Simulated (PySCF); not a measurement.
# Geometry relaxation, with input and output: BSiH3F2 (part 1 of 2)

- system: BSiH3F2
- method: OPBE/6-31+G*, RKS (PySCF 2.14.0)

The atoms were displaced at random from an optimised geometry. Figures and captions count atoms from 1; the log counts them from 0 in places.

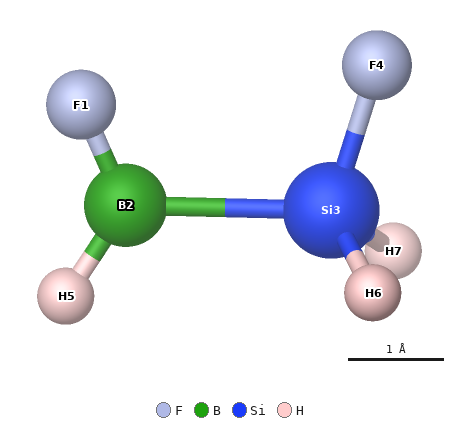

The starting structure (ball-and-stick view, seen at a tilt; atoms are numbered from 1 in the order of the input). Bond lengths as drawn: B–F 1.18 Å, B–H 1.15 Å, B–Si 2.17 Å, F–Si 1.64 Å and H–Si 1.41 to 1.46 Å.

Input (job.py):
```python
from pyscf import gto, dft
from pyscf.geomopt.geometric_solver import kernel as optimise

system = gto.Mole()
system.atom = '''
F       -1.312784       0.716294      -1.396375
B       -0.449835       1.022749      -0.657665
Si       0.350962      -0.612715       0.514724
F       -0.487095      -1.944950       0.068026
H        0.028672       2.068470      -0.653357
H        1.719412      -0.799289       0.229905
H        0.234044      -0.457606       1.957373
'''
system.max_memory = 1860
system.basis = '6-31+g*'
system.spin = 0
system.verbose = 3
system.build()

mf = dft.RKS(system, xc='opbe')
converged, mol_eq = optimise(mf, maxsteps=100)
print('converged:', converged)
print(mol_eq.tostring())

mf.reset(mol_eq)
system = mol_eq
mf.kernel()
etot = mf.e_tot
print('E = %.10f Eh' % etot)
```

Run on 1 thread of Intel Xeon @ 2.50GHz (Skylake/Cascade Lake), 189 GiB of memory available, shared host.

Run as:
```bash
OMP_NUM_THREADS=1 python job.py
```

The program's output:
```
#|     Arguments passed to driver run_optimizer():      |#
customengine              <pyscf.geomopt.geometric_solver.PySCFEngine object>
maxiter                   100
----------------------------------------------------------
Custom engine selected.
Bonds will be generated from interatomic distances less than 1.20 times sum of covalent radii
21 internal coordinates being used (instead of 21 Cartesians)
Internal coordinate system (atoms numbered from 1):
Distance 1-2
Distance 2-3
Distance 2-5
Distance 3-4
Distance 3-6
Distance 3-7
Angle 1-2-5
Angle 3-2-5
Angle 2-3-4
Angle 2-3-6
Angle 2-3-7
Angle 4-3-6
Angle 4-3-7
Angle 6-3-7
Out-of-Plane 2-1-3-5
Dihedral 1-2-3-4
Dihedral 1-2-3-6
Dihedral 1-2-3-7
Dihedral 5-2-3-4
Dihedral 5-2-3-6
Dihedral 5-2-3-7
Translation-X 1-7
Translation-Y 1-7
Translation-Z 1-7
Rotation-A 1-7
Rotation-B 1-7
Rotation-C 1-7
<class 'geometric.internal.Distance'> : 6
<class 'geometric.internal.Angle'> : 8
<class 'geometric.internal.OutOfPlane'> : 1
<class 'geometric.internal.Dihedral'> : 6
<class 'geometric.internal.TranslationX'> : 1
<class 'geometric.internal.TranslationY'> : 1
<class 'geometric.internal.TranslationZ'> : 1
<class 'geometric.internal.RotationA'> : 1
<class 'geometric.internal.RotationB'> : 1
<class 'geometric.internal.RotationC'> : 1
> ===== Optimization Info: ====
> Job type: Energy minimization
> Maximum number of optimization cycles: 100
> Initial / maximum trust radius (Angstrom): 0.100 / 0.300
> Convergence Criteria:
> Will converge when all 5 criteria are reached:
>  |Delta-E| < 1.00e-06
>  RMS-Grad  < 3.00e-04
>  Max-Grad  < 4.50e-04
>  RMS-Disp  < 1.20e-03
>  Max-Disp  < 1.80e-03
> === End Optimization Info ===

Geometry optimization cycle 1
Cartesian coordinates (Angstrom)
 Atom        New coordinates             dX        dY        dZ
   F  -1.312784   0.716294  -1.396375    0.000000  0.000000  0.000000
   B  -0.449835   1.022749  -0.657665    0.000000  0.000000  0.000000
  Si   0.350962  -0.612715   0.514724    0.000000  0.000000  0.000000
   F  -0.487095  -1.944950   0.068026    0.000000  0.000000  0.000000
   H   0.028672   2.068470  -0.653357    0.000000  0.000000  0.000000
   H   1.719412  -0.799289   0.229905    0.000000  0.000000  0.000000
   H   0.234044  -0.457606   1.957373   -0.000000  0.000000  0.000000

WARN: Mole.unit (angstrom) is changed to Bohr

converged SCF energy = -515.692307563671
--------------- RKS_Scanner gradients ---------------
         x                y                z
0 F     0.1558544006     0.0449824896     0.1323982671
1 B    -0.1503326091     0.0013265096    -0.1387353643
2 Si     0.0362471990    -0.0279268541     0.0137740288
3 F     0.0031676660     0.0095582609     0.0013546027
4 H    -0.0100325323    -0.0338448149     0.0002584294
5 H    -0.0367678114     0.0072438547     0.0081508378
6 H     0.0021573034    -0.0013344003    -0.0171859368
----------------------------------------------
cycle 1: E = -515.692307564  dE = -515.692  norm(grad) = 0.301824
Step    0 : Gradient = 1.141e-01/2.094e-01 (rms/max) Energy = -515.6923075637
Hessian Eigenvalues: 2.30000e-02 2.61233e-02 5.00000e-02 ... 2.87026e-01 4.48309e-01 1.17534e+00

Geometry optimization cycle 2
Cartesian coordinates (Angstrom)
 Atom        New coordinates             dX        dY        dZ
   F  -1.428367   0.849947  -1.486261   -0.115583  0.133653 -0.089886
   B  -0.447751   0.927785  -0.681988    0.002084 -0.094964 -0.024323
  Si   0.341583  -0.605716   0.500149   -0.009379  0.006999 -0.014575
   F  -0.460182  -1.990275   0.106801    0.026913 -0.045325  0.038775
   H   0.049831   2.030710  -0.575685    0.021159 -0.037760  0.077672
   H   1.803447  -0.816666   0.214436    0.084035 -0.017377 -0.015469
   H   0.203062  -0.403206   1.984077   -0.030982  0.054400  0.026704
converged SCF energy = -515.722987611897
--------------- RKS_Scanner gradients ---------------
         x                y                z
0 F     0.0467931801     0.0116338000     0.0375398092
1 B    -0.0525388659    -0.0099197804    -0.0477107109
2 Si     0.0070399287    -0.0002932595     0.0098078762
3 F    -0.0009970248     0.0040878985    -0.0021898126
4 H    -0.0021440328    -0.0018714166     0.0003602408
5 H     0.0011172975    -0.0012648916     0.0001099888
6 H     0.0006871781    -0.0024127826     0.0019767582
----------------------------------------------
cycle 2: E = -515.722987612  dE = -0.03068  norm(grad) = 0.0951781
Step    1 : Displace = 1.025e-01/1.964e-01 (rms/max) Trust = 1.000e-01 (=) Grad = 3.597e-02/7.166e-02 (rms/max) E (change) = -515.7229876119 (-3.068e-02) Quality = 1.065
Hessian Eigenvalues: 2.29999e-02 2.64876e-02 4.99980e-02 ... 2.93611e-01 4.47484e-01 8.72665e-01

Geometry optimization cycle 3
Cartesian coordinates (Angstrom)
 Atom        New coordinates             dX        dY        dZ
   F  -1.410076   0.671575  -1.403757    0.018290 -0.178372  0.082504
   B  -0.385849   0.968164  -0.625156    0.061902  0.040379  0.056832
  Si   0.313661  -0.592627   0.461315   -0.027922  0.013089 -0.038834
   F  -0.485978  -1.988168   0.079321   -0.025796  0.002106 -0.027480
   H   0.075549   2.109509  -0.570192    0.025718  0.078800  0.005493
   H   1.791336  -0.808739   0.184474   -0.012110  0.007927 -0.029962
   H   0.162452  -0.363737   1.944399   -0.040610  0.039469 -0.039678
converged SCF energy = -515.726751679537
--------------- RKS_Scanner gradients ---------------
         x                y                z
0 F     0.0120261424    -0.0063096690     0.0126075115
1 B    -0.0121525193    -0.0033652944    -0.0118778390
2 Si    -0.0097636809     0.0067059602    -0.0051725536
3 F    -0.0020455968    -0.0035892364    -0.0011634395
4 H     0.0063153506     0.0065073653     0.0039969598
5 H     0.0054057094    -0.0000567328    -0.0012599655
6 H     0.0000741759     0.0003116628     0.0024010273
----------------------------------------------
cycle 3: E = -515.72675168  dE = -0.00376407  norm(grad) = 0.0310458
Step    2 : Displace = 9.573e-02/1.928e-01 (rms/max) Trust = 1.414e-01 (+) Grad = 1.173e-02/1.853e-02 (rms/max) E (change) = -515.7267516795 (-3.764e-03) Quality = 0.613
Hessian Eigenvalues: 2.29996e-02 2.63305e-02 4.99664e-02 ... 3.35658e-01 4.51100e-01 7.04041e-01

Geometry optimization cycle 4
Cartesian coordinates (Angstrom)
 Atom        New coordinates             dX        dY        dZ
   F  -1.433562   0.773554  -1.455650   -0.023485  0.101979 -0.051893
   B  -0.411779   0.947773  -0.621530   -0.025930 -0.020392  0.003626
  Si   0.326160  -0.612046   0.473427    0.012499 -0.019419  0.012112
   F  -0.448750  -2.026105   0.123627    0.037228 -0.037937  0.044307
   H   0.068394   2.068163  -0.561902   -0.007154 -0.041346  0.008290
   H   1.792683  -0.807093   0.195045    0.001347  0.001647  0.010571
   H   0.177034  -0.358438   1.944957    0.014581  0.005298  0.000558
converged SCF energy = -515.728758254337
--------------- RKS_Scanner gradients ---------------
         x                y                z
0 F     0.0044046193    -0.0000301340     0.0038373491
1 B    -0.0066361885    -0.0031698244    -0.0032073691
2 Si    -0.0005883214     0.0035754752    -0.0000196376
3 F    -0.0013396755    -0.0017911242    -0.0007217054
4 H     0.0019638198     0.0022554481     0.0001639193
5 H     0.0016504933    -0.0004604535     0.0000879584
6 H     0.0002222573    -0.0004853501     0.0001274197
----------------------------------------------
cycle 4: E = -515.728758254  dE = -0.00200657  norm(grad) = 0.0113741
Step    3 : Displace = 5.634e-02/1.220e-01 (rms/max) Trust = 1.414e-01 (=) Grad = 4.299e-03/8.023e-03 (rms/max) E (change) = -515.7287582543 (-2.007e-03) Quality = 1.103
Hessian Eigenvalues: 2.29807e-02 2.68383e-02 4.98983e-02 ... 3.49698e-01 4.46339e-01 6.64839e-01

Geometry optimization cycle 5
Cartesian coordinates (Angstrom)
 Atom        New coordinates             dX        dY        dZ
   F  -1.428310   0.786942  -1.471974    0.005252  0.013388 -0.016325
   B  -0.403205   0.945509  -0.629237    0.008574 -0.002264 -0.007707
  Si   0.330393  -0.616947   0.471319    0.004233 -0.004901 -0.002108
   F  -0.435749  -2.035456   0.134391    0.013000 -0.009351  0.010763
   H   0.065630   2.063758  -0.559032   -0.002765 -0.004406  0.002870
   H   1.792949  -0.804203   0.193055    0.000266  0.002890 -0.001990
   H   0.176287  -0.345178   1.938742   -0.000747  0.013260 -0.006215
converged SCF energy = -515.728879942966
--------------- RKS_Scanner gradients ---------------
         x                y                z
0 F     0.0008771005     0.0004553522     0.0010578557
1 B    -0.0015725809    -0.0008772638    -0.0009231558
2 Si     0.0004769607     0.0010875938     0.0005187154
3 F    -0.0005729927    -0.0007874808    -0.0003298403
4 H     0.0002184831     0.0003585776    -0.0001802830
5 H     0.0000701698    -0.0000991513     0.0001525955
6 H     0.0001654472    -0.0002988195     0.0000021810
----------------------------------------------
cycle 5: E = -515.728879943  dE = -0.000121689  norm(grad) = 0.00304807
Step    4 : Displace = 1.181e-02/1.850e-02 (rms/max) Trust = 2.000e-01 (+) Grad = 1.152e-03/2.024e-03 (rms/max) E (change) = -515.7288799430 (-1.217e-04) Quality = 1.102
Hessian Eigenvalues: 2.12104e-02 2.70310e-02 4.57983e-02 ... 3.68599e-01 4.32897e-01 6.42594e-01

Geometry optimization cycle 6
Cartesian coordinates (Angstrom)
 Atom        New coordinates             dX        dY        dZ
   F  -1.416626   0.786066  -1.486116    0.011684 -0.000876 -0.014141
   B  -0.395270   0.945991  -0.634819    0.007936  0.000482 -0.005582
  Si   0.334541  -0.615983   0.467349    0.004148  0.000965 -0.003970
   F  -0.428131  -2.035882   0.137590    0.007619 -0.000425  0.003199
   H   0.066849   2.064680  -0.558437    0.001219  0.000922  0.000595
   H   1.796678  -0.801014   0.190013    0.003728  0.003189 -0.003042
   H   0.175493  -0.333621   1.932427   -0.000794  0.011557 -0.006315
converged SCF energy = -515.728895043361
--------------- RKS_Scanner gradients ---------------
         x                y                z
0 F    -0.0006307930     0.0001956572    -0.0000996975
1 B     0.0004539677     0.0000987823     0.0004382562
2 Si     0.0002497130     0.0000084839     0.0001737286
3 F    -0.0001084044    -0.0000934228    -0.0000422332
4 H    -0.0001440668    -0.0002712130    -0.0002097094
5 H    -0.0002285041     0.0000121654     0.0000561164
6 H     0.0000202162    -0.0001158279    -0.0000007791
----------------------------------------------
cycle 6: E = -515.728895043  dE = -1.51004e-05  norm(grad) = 0.00108468
Step    5 : Displace = 5.787e-03/8.608e-03 (rms/max) Trust = 2.828e-01 (+) Grad = 4.100e-04/6.679e-04 (rms/max) E (change) = -515.7288950434 (-1.510e-05) Quality = 0.775
Hessian Eigenvalues: 1.12111e-02 2.71534e-02 3.53626e-02 ... 3.53420e-01 4.43447e-01 7.35576e-01

Geometry optimization cycle 7
Cartesian coordinates (Angstrom)
 Atom        New coordinates             dX        dY        dZ
   F  -1.391713   0.782532  -1.512947    0.024913 -0.003534 -0.026831
   B  -0.381404   0.948050  -0.647029    0.013866  0.002059 -0.012210
  Si   0.342917  -0.611762   0.460804    0.008376  0.004221 -0.006545
   F  -0.416807  -2.033074   0.138779    0.011324  0.002807  0.001189
   H   0.070731   2.069058  -0.560428    0.003882  0.004379 -0.001991
   H   1.805532  -0.796288   0.187001    0.008855  0.004725 -0.003012
   H   0.176991  -0.317396   1.923006    0.001497  0.016225 -0.009420
converged SCF energy = -515.728898112371
--------------- RKS_Scanner gradients ---------------
         x                y                z
0 F    -0.0016130529    -0.0001156339    -0.0008276903
1 B     0.0016588960     0.0008483608     0.0012315926
2 Si    -0.0000999829    -0.0009963278    -0.0001451074
3 F     0.0003149028     0.0005631943     0.0002327999
4 H    -0.0002957409    -0.0006080833    -0.0001426092
5 H    -0.0003393556     0.0000740101    -0.0000667717
6 H    -0.0001225094     0.0000624774     0.0000230619
----------------------------------------------
cycle 7: E = -515.728898112  dE = -3.06901e-06  norm(grad) = 0.00322571
Step    6 : Displace = 8.194e-03/1.333e-02 (rms/max) Trust = 3.000e-01 (+) Grad = 1.219e-03/2.233e-03 (rms/max) E (change) = -515.7288981124 (-3.069e-06) Quality = 0.176
Hessian Eigenvalues: 2.67590e-03 2.73021e-02 3.22976e-02 ... 3.74216e-01 4.87289e-01 8.73652e-01

Geometry optimization cycle 8
Cartesian coordinates (Angstrom)
 Atom        New coordinates             dX        dY        dZ
   F  -1.372425   0.779932  -1.530886    0.019289 -0.002600 -0.017939
   B  -0.370946   0.950083  -0.656062    0.010458  0.002033 -0.009033
  Si   0.349458  -0.607560   0.456557    0.006540  0.004202 -0.004247
   F  -0.409242  -2.029497   0.136473    0.007565  0.003577 -0.002306
   H   0.076433   2.072895  -0.564131    0.005703  0.003837 -0.003704
   H   1.813103  -0.792840   0.186848    0.007571  0.003448 -0.000153
   H   0.178871  -0.308710   1.917412    0.001880  0.008686 -0.005594
converged SCF energy = -515.728903282902
--------------- RKS_Scanner gradients ---------------
         x                y                z
0 F    -0.0015159357    -0.0002644929    -0.0007331808
1 B     0.0014746520     0.0008492773     0.0011342928
2 Si    -0.0003206380    -0.0011345340    -0.0002862638
3 F     0.0003981231     0.0006927020     0.0002972477
4 H    -0.0001941506    -0.0005123129    -0.0000643163
5 H    -0.0002400385     0.0000620912    -0.0001225098
6 H    -0.0001645374     0.0001151299     0.0000400224
----------------------------------------------
cycle 8: E = -515.728903283  dE = -5.17053e-06  norm(grad) = 0.00311599
Step    7 : Displace = 4.200e-03/6.684e-03 (rms/max) Trust = 4.097e-03 (-) Grad = 1.178e-03/2.045e-03 (rms/max) E (change) = -515.7289032829 (-5.171e-06) Quality = 0.248
Hessian Eigenvalues: 4.11099e-04 2.30303e-02 2.75582e-02 ... 4.12029e-01 5.67154e-01 6.98095e-01

Geometry optimization cycle 9
Cartesian coordinates (Angstrom)
 Atom        New coordinates             dX        dY        dZ
   F  -1.361633   0.778672  -1.537853    0.010792 -0.001261 -0.006967
   B  -0.365390   0.951622  -0.660893    0.005556  0.001539 -0.004832
  Si   0.353191  -0.604213   0.455075    0.003734  0.003347 -0.001482
   F  -0.406519  -2.026229   0.132312    0.002722  0.003269 -0.004161
   H   0.081776   2.075912  -0.567828    0.005342  0.003017 -0.003697
   H   1.818133  -0.791140   0.189044    0.005030  0.001700  0.002196
   H   0.180958  -0.307377   1.916087    0.002087  0.001333 -0.001325
converged SCF energy = -515.72891212041
```

Timing: the PySCF run behind this (7 atoms in its input) needed 5.7 min of wall time on one thread of Intel Xeon at 2.5 GHz (Skylake/Cascade Lake). The machine was shared with other jobs, which can slow a run.
